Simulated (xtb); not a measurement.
## Molecular dynamics of CCl₃NSZr

System: CCl₃NSZr (Zr(NCS)Cl3), SMILES S=C=[N][Zr]([Cl])([Cl])[Cl].
Method: GFN1-xTB (xtb 6.7.1).

The geometry was optimised with GFN1-xTB.

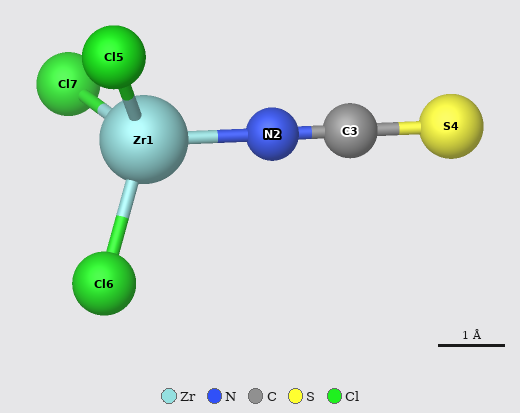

*The input geometry (ball-and-stick view, seen at a tilt; atoms are numbered from 1 in the order of the input). Sticks mark near contacts.*

Bond lengths as drawn: Cl–Zr 2.29 Å, C–N 1.21 Å, C–S 1.56 Å and N–Zr 1.98 Å.

**Input file (start.xyz)**
```
7

Zr     0.00064    -0.00143    -1.09743
N      0.00268     0.00496     0.88673
C      0.00041     0.00471     2.09241
S     -0.00233     0.00470     3.65460
Cl     2.16657     0.00034    -1.84868
Cl    -1.08804     1.87005    -1.85107
Cl    -1.07993    -1.88332    -1.83655
```

**File .CHRG**
```
0
```

**File .UHF**
```
0
```

**File xcontrol**
```
$md
   temp=200
   time=0.2
   step=1
   dump=20
   hmass=1
   shake=0
   nvt=false
$end
```

Run as:
```bash
xtb start.xyz --md -I xcontrol --gfn 1 | tee xtb.out
```

**Log**
```
* xtb version 6.7.1
   ID    Z sym.   atoms
    1   40 Zr     1
    2    7 N      2
    3    6 C      3
    4   16 S      4
    5   17 Cl     5-7

           -------------------------------------------------
          |                Calculation Setup                |
           -------------------------------------------------

          program call               : xtb start.xyz --md -I xcontrol --gfn 1
          coordinate file            : start.xyz
          omp threads                :                     1

           -------------------------------------------------
          |                 G F N 1 - x T B                 |
           -------------------------------------------------

      * Hamiltonian:
        H0-scaling (s, p, d)           1.850000    2.250000    2.000000
        zeta-weighting                 0.000000
      * Dispersion:
        s8                             2.400000
        a1                             0.630000
        a2                             5.000000
        s9                             0.000000
      * Repulsion:
        kExp                           1.500000
        rExp                           1.000000
      * Coulomb:
        alpha                          2.000000
        third order                    atomic
        anisotropic                    false
      * Halogen bond correction:
        rad-scale                      1.300000
        damping                        0.440000

          ...................................................
          :                      SETUP                      :
          :.................................................:
          :  # basis functions                  58          :
          :  # atomic orbitals                  53          :
          :  # shells                           19          :
          :  # electrons                        40          :
          :  # halogen bonds                     6          :
          :  max. iterations                   250          :
          :  Hamiltonian                  GFN1-xTB          :
          :  restarted?                      false          :
          :  GBSA solvation                  false          :
          :  PC potential                    false          :
          :  electronic temp.          300.0000000     K    :
          :  accuracy                    1.0000000          :
          :  -> integral cutoff          0.2500000E+02      :
          :  -> integral neglect         0.1000000E-07      :
          :  -> SCF convergence          0.1000000E-05 Eh   :
          :  -> wf. convergence          0.2000000E-04 e    :
          :  Broyden damping             0.4000000          :
          :  net charge                          0          :
          :  unpaired electrons                  0          :
          ...................................................

 iter      E             dE          RMSdq      gap      omega  full diag
   1    -23.4218441 -0.234218E+02  0.836E+00    1.51       0.0  T
   2    -23.4448542 -0.230100E-01  0.648E+00    2.17       1.0  T
   3    -23.4903643 -0.455102E-01  0.363E+00    2.25       1.0  T
   4    -23.4821961  0.816822E-02  0.254E+00    1.33       1.0  T
   5    -23.5294022 -0.472061E-01  0.242E-01    1.97       1.0  T
   6    -23.5296987 -0.296528E-03  0.614E-02    1.96       1.0  T
   7    -23.5297123 -0.135442E-04  0.397E-02    1.95       1.0  T
   8    -23.5297169 -0.458485E-05  0.768E-03    1.96       4.9  T
   9    -23.5297173 -0.389188E-06  0.973E-04    1.96      38.8  T
  10    -23.5297173 -0.327352E-08  0.337E-04    1.96     112.0  T
  11    -23.5297173 -0.103240E-08  0.524E-05    1.96     721.4  T
  12    -23.5297173 -0.184528E-10  0.801E-06    1.96    4717.1  T

   *** convergence criteria satisfied after 12 iterations ***

         #    Occupation            Energy/Eh            Energy/eV
      -------------------------------------------------------------
         1        2.0000           -0.9593139             -26.1043
       ...           ...                  ...                  ...
        14        2.0000           -0.5043174             -13.7232
        15        2.0000           -0.5043160             -13.7231
        16        2.0000           -0.5007230             -13.6254
        17        2.0000           -0.5007190             -13.6253
        18        2.0000           -0.4963084             -13.5052
        19        2.0000           -0.4442197             -12.0878
        20        2.0000           -0.4442192             -12.0878 (HOMO)
        21                         -0.3722027             -10.1282 (LUMO)
        22                         -0.3721960             -10.1280
        23                         -0.3466231              -9.4321
        24                         -0.3466169              -9.4319
        25                         -0.3355795              -9.1316
       ...                                ...                  ...
        53                          1.1571424              31.4874
      -------------------------------------------------------------
                  HL-Gap            0.0720164 Eh            1.9597 eV
             Fermi-level           -0.4082109 Eh          -11.1080 eV

 SCC (total)                   0 d,  0 h,  0 min,  0.029 sec
 SCC setup                      ...        0 min,  0.000 sec (  0.519%)
 Dispersion                     ...        0 min,  0.000 sec (  0.191%)
 classical contributions        ...        0 min,  0.000 sec (  0.099%)
 integral evaluation            ...        0 min,  0.007 sec ( 24.604%)
 iterations                     ...        0 min,  0.010 sec ( 32.673%)
 molecular gradient             ...        0 min,  0.012 sec ( 40.663%)
 printout                       ...        0 min,  0.000 sec (  1.198%)

         :::::::::::::::::::::::::::::::::::::::::::::::::::::
         ::                     SUMMARY                     ::
         :::::::::::::::::::::::::::::::::::::::::::::::::::::
         :: total energy             -23.369960829707 Eh    ::
         :: gradient norm              0.000025693554 Eh/a0 ::
         :: HOMO-LUMO gap              1.959666452111 eV    ::
         ::.................................................::
         :: SCC energy               -23.529717263483 Eh    ::
         :: -> electrostatic           0.080086687058 Eh    ::
         :: repulsion energy           0.164430431480 Eh    ::
         :: dispersion energy         -0.004673997704 Eh    ::
         :: halogen bond corr.         0.000000000000 Eh    ::
         :: add. restraining           0.000000000000 Eh    ::
         :: total charge               0.000000000000 e     ::
         :::::::::::::::::::::::::::::::::::::::::::::::::::::

           -------------------------------------------------
          |                Property Printout                |
           -------------------------------------------------

    * Orbital Energies and Occupations

         #    Occupation            Energy/Eh            Energy/eV
      -------------------------------------------------------------
         1        2.0000           -0.9593139             -26.1043
       ...           ...                  ...                  ...
         8        2.0000           -0.5514297             -15.0052
         9        2.0000           -0.5514292             -15.0052
        10        2.0000           -0.5340152             -14.5313
        11        2.0000           -0.5160713             -14.0430
        12        2.0000           -0.5160688             -14.0429
        13        2.0000           -0.5128948             -13.9566
        14        2.0000           -0.5043174             -13.7232
        15        2.0000           -0.5043160             -13.7231
        16        2.0000           -0.5007230             -13.6254
        17        2.0000           -0.5007190             -13.6253
        18        2.0000           -0.4963084             -13.5052
        19        2.0000           -0.4442197             -12.0878
        20        2.0000           -0.4442192             -12.0878 (HOMO)
        21                         -0.3722027             -10.1282 (LUMO)
        22                         -0.3721960             -10.1280
        23                         -0.3466231              -9.4321
        24                         -0.3466169              -9.4319
        25                         -0.3355795              -9.1316
        26                         -0.2575111              -7.0072
        27                         -0.2575068              -7.0071
        28                         -0.1561784              -4.2498
        29                         -0.0744076              -2.0247
        30                         -0.0718902              -1.9562
        31                         -0.0718900              -1.9562
       ...                                ...                  ...
        53                          1.1571424              31.4874
      -------------------------------------------------------------
                  HL-Gap            0.0720164 Eh            1.9597 eV
             Fermi-level           -0.4082109 Eh          -11.1080 eV

  Mulliken/CM5 charges         n(s)   n(p)   n(d)
     1Zr    1.27186  1.85805   0.479  1.121  1.128
     2N    -0.44926 -0.82498   1.494  3.955  0.000
     3C     0.31995  0.43900   1.041  2.639  0.000
     4S    -0.13107 -0.14823   1.912  4.221 -0.001
     5Cl   -0.33716 -0.44128   1.821  5.521 -0.005
     6Cl   -0.33717 -0.44128   1.821  5.521 -0.005
     7Cl   -0.33714 -0.44127   1.821  5.521 -0.005

Wiberg/Mayer (AO) data.
largest (>0.10) Wiberg bond orders for each atom

 ---------------------------------------------------------------------------
     #   Z sym  total        # sym  WBO       # sym  WBO       # sym  WBO
 ---------------------------------------------------------------------------
     1  40 Zr   4.557 --     7 Cl   1.104     6 Cl   1.103     5 Cl   1.103
                             2 N    0.958     4 S    0.221
     2   7 N    3.322 --     3 C    2.024     1 Zr   0.958     4 S    0.309
     3   6 C    3.942 --     2 N    2.024     4 S    1.832
     4  16 S    2.362 --     3 C    1.832     2 N    0.309     1 Zr   0.221
     5  17 Cl   1.164 --     1 Zr   1.103
     6  17 Cl   1.164 --     1 Zr   1.103
     7  17 Cl   1.164 --     1 Zr   1.104
 ---------------------------------------------------------------------------

Topologies differ in total number of bonds
Writing topology from bond orders to xtbtopo.mol

 dipole moment from electron density (au)
     X       Y       Z
   0.0009   0.0028   0.7613  total (Debye):    1.935

           -------------------------------------------------
          | TOTAL ENERGY              -23.369960829707 Eh   |
          | GRADIENT NORM               0.000025693554 Eh/α |
          | HOMO-LUMO GAP               1.959666452111 eV   |
           -------------------------------------------------
           -------------------------------------------------
          |               Molecular Dynamics                |
           -------------------------------------------------
 trajectories on xtb.trj or xtb.trj.<n>

 MD time /ps        :    0.20
 dt /fs             :    1.00
 SCC accuracy       :    2.00
 temperature /K     :  200.00
 max steps          :   200
 block length (av.) :  5000
 dumpstep(trj) /fs  :   20.00    20
 dumpstep(coords)/fs: 1000.00  1000
 H atoms mass (amu) :     1
 # deg. of freedom  :    21
 SHAKE off
         time (ps)    <Epot>      Ekin   <T>   T     Etot       error
      0    0.00      0.00000   0.0133    0.    0.   -23.35666    0.0000
 average properties
 Epot               :  -23.248928104912736
 Epot (accurate SCC):  -23.365065445528206
 Ekin               :   5.3189747972692538E-003
 Etot               :  -23.243609130115466
 T                  :   159.96199825380143
 normal exit of md()

------------------------------------------------------------------------
------------------------------------------------------------------------
 total:
 *  cpu-time:     0 d,  0 h,  0 min,  5.160 sec
 * ratio c/w:     1.000 speedup
 SCF:
 *  cpu-time:     0 d,  0 h,  0 min,  0.030 sec
 * ratio c/w:     0.999 speedup
 MD:
 *  cpu-time:     0 d,  0 h,  0 min,  5.116 sec
 * ratio c/w:     1.000 speedup
```

**Standard error**
```
normal termination of xtb
```

**Trajectory as extended XYZ (Å, eV, eV/Å), 10 frames, from step=0 to step=9**
```
7
Properties=species:S:1:pos:R:3 step=0 time_fs=0.0 energy=-635.92903
Zr    0.0006   -0.0014   -1.0974
N     0.0027    0.0050    0.8867
C     0.0004    0.0047    2.0924
S    -0.0023    0.0047    3.6546
Cl    2.1666    0.0003   -1.8487
Cl   -1.0880    1.8700   -1.8511
Cl   -1.0799   -1.8833   -1.8365
7
Properties=species:S:1:pos:R:3 step=1 time_fs=20.0 energy=-635.81863
Zr    0.0453   -0.0147   -1.0742
N    -0.0450    0.1230    0.9145
C    -0.0318    0.1031    2.1426
S     0.0198   -0.0404    3.6743
Cl    2.1435   -0.0214   -1.8392
Cl   -1.1477    1.8095   -1.9025
Cl   -1.1132   -1.8133   -1.8957
7
Properties=species:S:1:pos:R:3 step=2 time_fs=40.0 energy=-635.82004
Zr    0.0404   -0.0059   -1.0431
N    -0.0766    0.2380    0.9215
C    -0.0396    0.1325    2.1386
S     0.0424   -0.0719    3.7007
Cl    2.2076   -0.0417   -1.8582
Cl   -1.1777    1.7196   -1.9373
Cl   -1.1400   -1.7525   -1.9471
7
Properties=species:S:1:pos:R:3 step=3 time_fs=60.0 energy=-635.70545
Zr    0.0332    0.0107   -1.0187
N    -0.0777    0.2965    0.9734
C    -0.0250    0.1144    2.1388
S     0.0572   -0.0863    3.6871
Cl    2.2462   -0.0613   -1.8587
Cl   -1.1994    1.6482   -1.9735
Cl   -1.1563   -1.7084   -1.9814
7
Properties=species:S:1:pos:R:3 step=4 time_fs=80.0 energy=-635.76421
Zr    0.0531    0.0187   -1.0097
N    -0.0475    0.2745    0.9494
C    -0.0037    0.1147    2.1326
S     0.0693   -0.1007    3.6930
Cl    2.1979   -0.0769   -1.8157
Cl   -1.2345    1.6393   -2.0265
Cl   -1.1543   -1.6828   -1.9885
7
Properties=species:S:1:pos:R:3 step=5 time_fs=100.0 energy=-635.73458
Zr    0.0526    0.0318   -1.0260
N     0.0005    0.2012    0.9352
C     0.0270    0.1075    2.1623
S     0.0780   -0.1089    3.6977
Cl    2.1549   -0.0901   -1.7641
Cl   -1.2482    1.6558   -2.0667
Cl   -1.1336   -1.6809   -1.9666
7
Properties=species:S:1:pos:R:3 step=6 time_fs=120.0 energy=-635.81959
Zr    0.0014    0.0621   -1.0507
N     0.0449    0.1259    0.9504
C     0.0666    0.0403    2.1698
S     0.0848   -0.1042    3.7055
Cl    2.2048   -0.1029   -1.7394
Cl   -1.2266    1.6790   -2.0800
Cl   -1.1104   -1.7211   -1.9298
7
Properties=species:S:1:pos:R:3 step=7 time_fs=140.0 energy=-635.79824
Zr   -0.0353    0.0862   -1.0696
N     0.0665    0.0556    0.9323
C     0.0982   -0.0492    2.1238
S     0.0933   -0.0936    3.7159
Cl    2.2331   -0.1057   -1.7096
Cl   -1.2057    1.7453   -2.0925
Cl   -1.0922   -1.7980   -1.8851
7
Properties=species:S:1:pos:R:3 step=8 time_fs=160.0 energy=-635.82164
Zr   -0.0355    0.0829   -1.0887
N     0.0560   -0.0222    0.9222
C     0.0980   -0.0820    2.1027
S     0.1081   -0.0900    3.6735
Cl    2.1776   -0.0917   -1.6622
Cl   -1.1883    1.8430   -2.1037
Cl   -1.0626   -1.8627   -1.8227
7
Properties=species:S:1:pos:R:3 step=9 time_fs=180.0 energy=-635.82170
Zr   -0.0484    0.0713   -1.1122
N     0.0047   -0.0687    0.8581
C     0.0706   -0.0725    2.0736
S     0.1290   -0.0950    3.6295
Cl    2.1268   -0.0664   -1.6261
Cl   -1.1357    1.9012   -2.0791
Cl   -1.0205   -1.8967   -1.7481
```

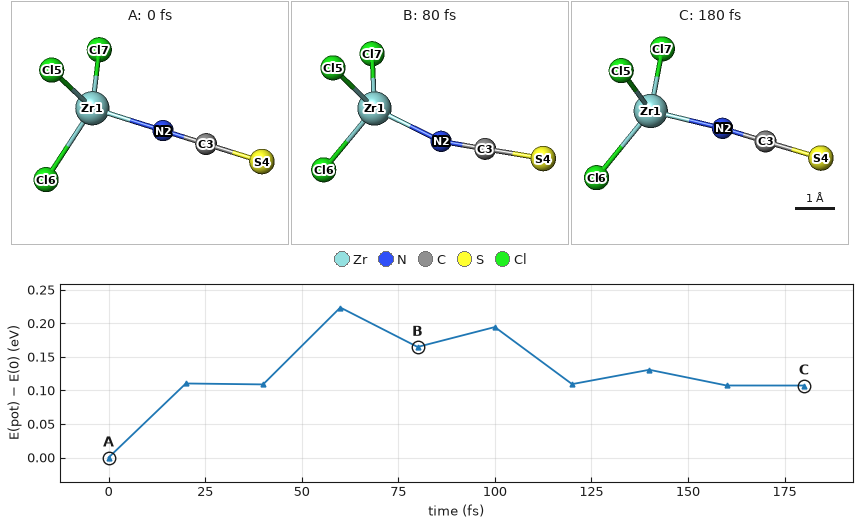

*Frames of the molecular dynamics (ball-and-stick, seen at a tilt) above the curves, on which the letters mark them.*

The trajectory kept here has 10 frames over 180 fs. The potential energy ends 0.107 eV above its first value. After an unweighted best fit of the last frame on the first, the root-mean-square displacement is 0.15 Å.

**Summary**

```csv
quantity,value
outcome,finished
trajectory,"10 frames kept, 180 fs"
electrons treated,40
potential energy (first step),−23.369961 hartree
dispersion energy (first step),−0.004674 hartree
basis functions (first step),58
hardware,"1 thread of Intel Xeon @ 2.70GHz, 189 GiB of memory available, shared host"
wall time,5.2 s
peak memory,0.072 GiB
```

Settings chosen away from the usual ones: method = gfn1-xtb; task = md; geo = {"prev": "A"}; x = {"md_temperature": 200, "md_time": 0.2, "time_step": 1, "md_dump": 20, "hydrogen_mass": 1, "shake": 0, "nvt": "false"}. So short a trajectory is not equilibrated.
